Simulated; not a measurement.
# YAu: one candidate structure, part 2 of 3

Where does YAu go from the start given, CuAu (L1_0) type (P4/mmm, No. 123)?

DFT PBE, scalar-relativistic, plane waves, PAW. Earlier steps stand in the parts before.

## Step 4: A loose first relaxation

The input, input.yaml:

```yaml
crystal:
  lattice:
    - [3.6646812053, 0.0, 0.0]
    - [0.0, 3.6646812053, 0.0]
    - [0.0, 0.0, 3.4807818044]
  atoms:
    - { symbol: "Y", position: [0.5, 0.5, 0.5] }
    - { symbol: Au, position: [0.0, 0.0, 0.0] }
basis:
  ecutwfc: 420
kpoints:
  mp_grid: { grid: [6, 6, 6] }
hamiltonian:
  xc: pbe
scf:
  occupations: { method: gaussian, width: 0.1 }
  lower_state_search: "off"
output:
  forces: true
  stress: true
  eigenvalues: true
relax:
  adjacent_minimum: "off"
  f_tol: 0.04
  max_steps: 70
  cell: { stress_tol: 0.4 }
```

Launch:

```console
$ dft run input.yaml --threads 1 --pin off --max-ram 2560MiB --backend cpu --events-out ev --progress --plain --runs-dir out
```

The log of the run (excerpt; [...] marks lines left out):

```text
Warning: RAYON_NUM_THREADS=1 ignored (pool sized by the plan → 1); use --threads N
[...]
Pseudopotentials: kind: paw
Pseudopotential: Y, paw, valence charge 11, recommended cutoff 420 eV (normal), Y.paw
Pseudopotential: Au, paw, valence charge 19, recommended cutoff 420 eV (normal), Au.paw
Functional definition: PBE
[...]
Crystal: 2 atoms, lattice volume = 46.747 Å³
[...]
--- Relaxed structure (2 steps of the walk, 2 accepted, 1 SCFs on fresh bases) ---
  F+E_penalty+E_count = -16999.75407028 eV   max|allowed force component| = 5.916e-31 eV/Å   (the final SCF, on the basis selected at the relaxed cell)
  cell:  # Å, volume = 47.0814 Å³
    - [3.612145214835678, 3.91853395971651e-34, 0.0]
    - [3.91853395971651e-34, 3.612145214835678, 0.0]
    - [0.0, 0.0, 3.608436981252732]
  atoms:
    - { symbol: Y, position: [0.5, 0.5, 0.5] }
    - { symbol: Au, position: [-1.3138454864790718e-35, 1.6423068580988397e-36, 0.0] }
```

Wall time 6.2 s (1 thread of Arm Neoverse V2, shared host); peak memory 0.33 GiB.

Relaxation path:

```
step  energy from step 1 (eV/cell)  largest force component (eV/Å)  pressure (GPa)  volume (Å³)
   1                        0.0000                          0.0000            0.36        46.75
   2                       -0.0204                          0.0000           -0.21        47.08
   3                       -0.0205                          0.0000           -0.21        47.08
```

Step 1 is the start. Step 3 repeats the geometry before it on a plane-wave basis chosen anew for that cell, so its energy need not be comparable with the rows above.

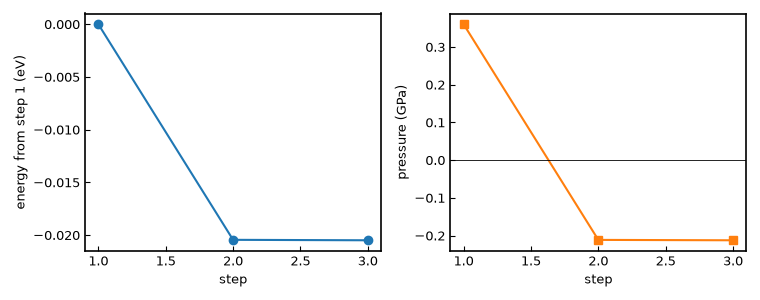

Energy and pressure along the relaxation.

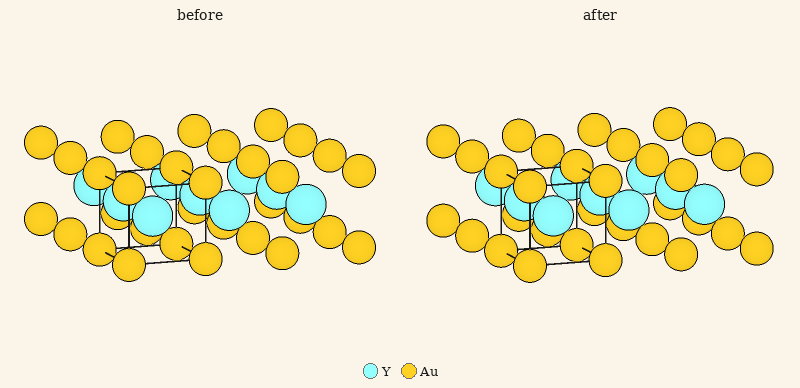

Before and after, at one scale.

|  | before | after | change |
| --- | --- | --- | --- |
| a (Å) | 3.665 | 3.612 | -1.4 % |
| b (Å) | 3.665 | 3.612 | -1.4 % |
| c (Å) | 3.481 | 3.608 | +3.7 % |
| volume (Å³/atom) | 23.37 | 23.54 | +0.7 % |
| shortest distance (Å) | 3.122 | 3.127 | +0.2 % |
| space group (0.01 Å) | P4/mmm | Pm-3m | changed |

Forces and stress were held to the start's 16 operations: a distortion of lower symmetry was not tested.

## Step 5: The relaxation

The input, input.yaml:

```yaml
crystal:
  lattice:
    - [3.610909137, 0.0, 0.0]
    - [0.0, 3.610909137, 0.0]
    - [0.0, 0.0, 3.610909137]
  atoms:
    - { symbol: "Y", position: [0.5, 0.5, 0.5] }
    - { symbol: Au, position: [0.0, 0.0, 0.0] }
basis:
  ecutwfc: 420
kpoints:
  mp_grid: { grid: [16, 16, 16] }
hamiltonian:
  xc: pbe
scf:
  occupations: { method: gaussian, width: 0.1 }
output:
  forces: true
  stress: true
  eigenvalues: true
  write_density: true
  write_potential: true
  elf: true
  volumetric_format: npy
relax:
  adjacent_minimum: "off"
  f_tol: 0.01
  max_steps: 80
  cell: { stress_tol: 0.05 }
```

Launch:

```console
$ dft run input.yaml --threads 1 --pin off --max-ram 2560MiB --backend cpu --events-out ev --progress --plain --runs-dir out
```

The log of the run (excerpt; [...] marks lines left out):

```text
Warning: RAYON_NUM_THREADS=1 ignored (pool sized by the plan → 1); use --threads N
[...]
[... 4 set-up lines as earlier in the session ...]
[...]
Crystal: 2 atoms, lattice volume = 47.081 Å³
[...]
  F+E_penalty+E_count = -16999.75448509 eV   max|allowed force component| = 4.602e-31 eV/Å   (the final SCF, on the basis selected at the relaxed cell)
  cell:  # Å, volume = 46.8571 Å³
    - [3.6051654313026154, -2.5679065925163143e-34, -2.0864241064195054e-34]
    - [-9.62964972193618e-35, 3.6051654313026154, 4.012354050806741e-35]
    - [-8.024708101613482e-35, 4.012354050806741e-35, 3.6051654313026154]
  atoms:
    - { symbol: Y, position: [0.5, 0.5, 0.5] }
    - { symbol: Au, position: [-3.1112916210325963e-35, 1.4445282526217645e-35, -1.1111755789463489e-36] }
```

Run time: 36 s. Hardware: 1 thread of Arm Neoverse V2, shared host; peak memory 0.41 GiB.

The steps of the relaxation:

```csv
step,E - E(step 1) (eV/cell),largest force component (eV/Å),pressure (GPa),volume (Å³)
1,0.0000,0.0000,-0.41,47.08
2,-0.0001,0.0000,0.39,46.65
3,-0.0003,0.0000,0.00,46.86
4,-0.0003,0.0000,0.00,46.86
```

Step 1 is the start. Step 4 repeats the geometry before it on a plane-wave basis chosen anew for that cell, so its energy need not be comparable with the rows above.

|  | before | after | change |
| --- | --- | --- | --- |
| a (Å) | 3.611 | 3.605 | -0.2 % |
| b (Å) | 3.611 | 3.605 | -0.2 % |
| c (Å) | 3.611 | 3.605 | -0.2 % |
| volume (Å³/atom) | 23.54 | 23.43 | -0.5 % |
| shortest distance (Å) | 3.127 | 3.122 | -0.2 % |
| space group (0.01 Å) | Pm-3m | Pm-3m | same |

The run keeps the 48 symmetry operations of the start, so it could not have lowered the symmetry.

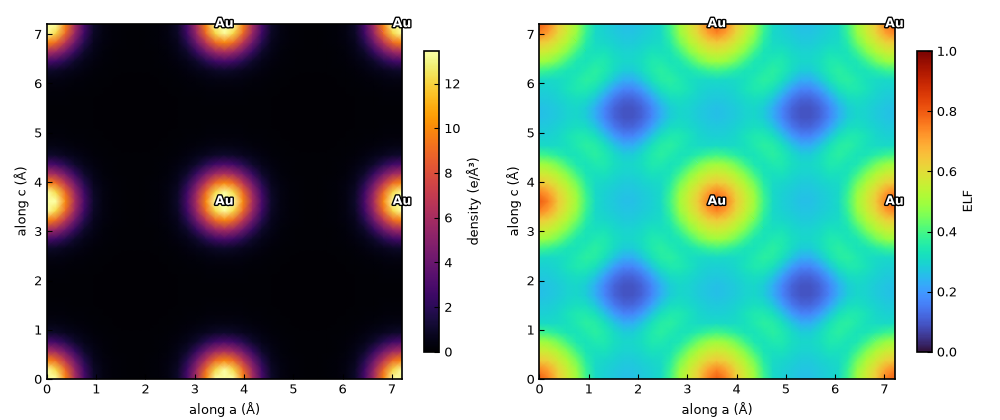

Density (left) and ELF (right) in a lattice plane of the grid's cell (edges 3.61 and 3.61 Å, at 0.000 of the third edge), which holds Au. Only atoms in the plane are labelled; the density scale stops at 13.45 e/Å³. Both are smooth fields of the valence electrons: close to the nuclei they are not physical.

## Step 6: Reference for the rattle test

The input, input.yaml:

```yaml
crystal:
  lattice:
    - [3.6051654313, 0.0, 0.0]
    - [0.0, 7.2103308626, 0.0]
    - [0.0, 0.0, 7.2103308626]
  atoms:
    - { symbol: "Y", position: [0.5, 0.25, 0.25] }
    - { symbol: "Y", position: [0.5, 0.25, 0.75] }
    - { symbol: "Y", position: [0.5, 0.75, 0.25] }
    - { symbol: "Y", position: [0.5, 0.75, 0.75] }
    - { symbol: Au, position: [1.0, 0.0, 0.5] }
    - { symbol: Au, position: [1.0, 0.0, 0.0] }
    - { symbol: Au, position: [0.0, 0.5, 0.5] }
    - { symbol: Au, position: [1.0, 0.5, 0.0] }
basis:
  ecutwfc: 420
kpoints:
  mp_grid: { grid: [6, 4, 4] }
hamiltonian:
  xc: pbe
scf:
  occupations: { method: gaussian, width: 0.1 }
output:
  forces: true
  stress: true
  eigenvalues: true
```

Launch:

```console
$ dft run input.yaml --threads 1 --pin off --max-ram 2560MiB --backend cpu --events-out ev --progress --plain --runs-dir out
```

The log of the run (excerpt; [...] marks lines left out):

```text
Warning: RAYON_NUM_THREADS=1 ignored (pool sized by the plan → 1); use --threads N
[...]
[... 4 set-up lines as earlier in the session ...]
[...]
Crystal: 8 atoms, lattice volume = 187.428 Å³
[...]
  atom   5  Au    -0.00000000    -0.00000000     0.00000000
  atom   6  Au    -0.00000000     0.00000000     0.00000000
  atom   7  Au    -0.00000000     0.00000000    -0.00000000
  atom   8  Au    -0.00000000    -0.00000000    -0.00000000
[...]
--- Stress (GPa, compression-positive) ---
        1.450671      -0.000000      -0.000000
       -0.000000      -0.845732       0.000000
        0.000000      -0.000000      -0.845732
  P = ⅓ Tr σ = -0.0803 GPa (-0.803 kbar)
--- Band table (eV; the first three rows and the last of 24) ---
[...]
```

Run time: 16 s. Hardware: 1 thread of Arm Neoverse V2, shared host; peak memory 0.53 GiB.

The cell is 4 times the relaxed one, so that distortions of longer period can show.

(Continued in part 3 of 3.)
